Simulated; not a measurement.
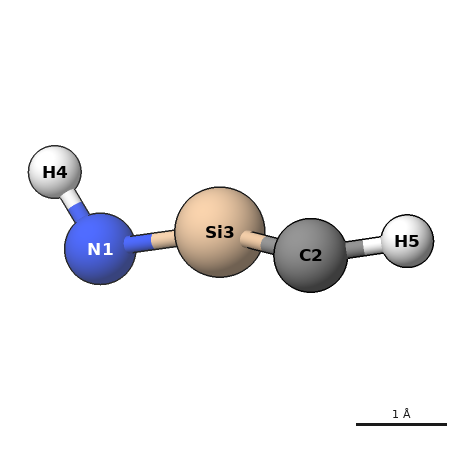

Orthographic view with a scale bar. Charge −1, singlet. The geometry was computed by an optimisation with PBE0-D4/def2-TZVPD. No frequency run is at hand to confirm it as a minimum.

Write Cartesian coordinates in Å in the frame of the picture: x to the right, y up, z towards the viewer, origin at the mean of the atomic positions.

```xyz
5
CH2NSi
N   -1.31  -0.21  -1.05
C    1.02  -0.28   1.18
Si   0.01  -0.02  -0.12
H   -1.82   0.64  -1.26
H    2.10  -0.12   1.26
```

The PBE0-D4/def2-TZVPD run behind this (5 atoms in its input) needed 23 s on 2 threads of Arm Neoverse V2. The host was shared, so the time is rough. The program was a development build.
